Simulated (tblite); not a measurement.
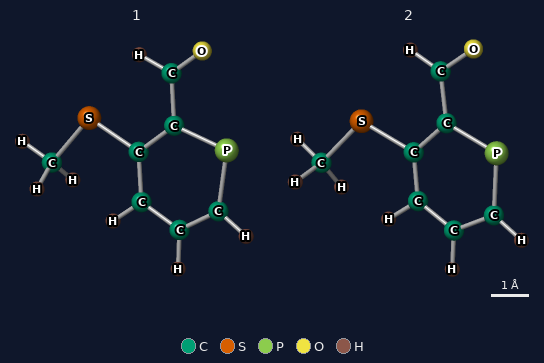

Two geometries of C₇H₇OPS, drawn at one scale. One is the start of a relaxation, the other its converged end. Style: ball-and-stick. Shown at a tilt.

Computed with tblite, GFN2-xTB geometry optimisation, gas phase. 

Q: Which one is relaxed?

A: Structure 1 is the relaxed one. The largest move after the best rigid fit is that of an H atom, 0.42 Å. By element the largest moves are H 0.42 Å, C 0.15 Å, P 0.11 Å, S 0.09 Å, O 0.06 Å. Some distances before and after: C–O 1.273 → 1.208 Å, C–S 1.815 → 1.770 Å, C–H 1.126 → 1.086 Å, C–C 1.355 → 1.389 Å. Bond angles that change, for instance: C–P–C 110.6° → 99.6°, C–C–P 115.7° → 125.8°, P–C–C 121.0° → 111.3°. The energy falls by 0.771 eV in 57 geometry steps.

Cost: the GFN2-xTB geometry optimisation behind this (17 atoms in its input) took 0.4 s on one thread of Arm Neoverse V2, with a peak memory of 0.18 GiB. The host was shared with other jobs, which can slow a run.
